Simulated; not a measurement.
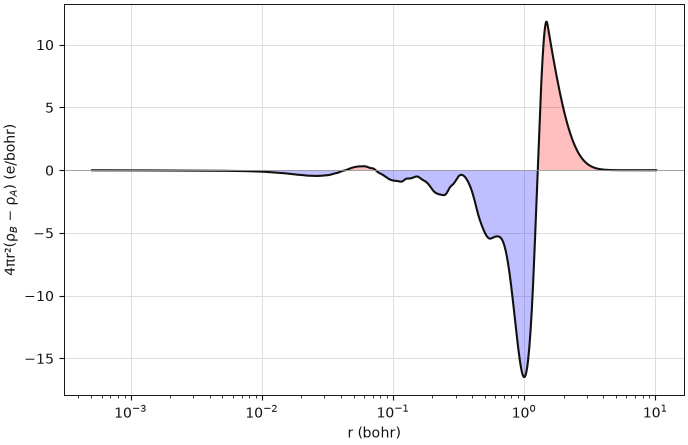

Es²⁺ (Z = 99, 97 electrons) in [Rn] 5f11 was computed in two surroundings: the hard spherical wall at 1.5 bohr; the hard spherical wall at 20 bohr. Computed with the in-house radial solver: scalar-relativistic Kohn-Sham, LDA (Slater exchange, VWN5 correlation), spin-unpolarised, spherical densities, point nucleus.

The plot shows the radial density of run B less that of run A; on the logarithmic r axis, areas aren't charges.

### Which run is A and which is B? Where does the charge move?

A is the hard spherical wall at 1.5 bohr; B is the hard spherical wall at 20 bohr. B holds 8.1 electrons more than A where the difference is positive (most at r = 1.5 bohr) and 8.1 electrons fewer where it is negative (most at r = 1.0 bohr), with no net change. The tighter surroundings push the outer density inwards. The energy of B less that of A is −1464 eV.

Timing: of two timed runs behind this, the shorter took 0.18 s of wall time and the longer 0.23 s, on one thread (processor not recorded).
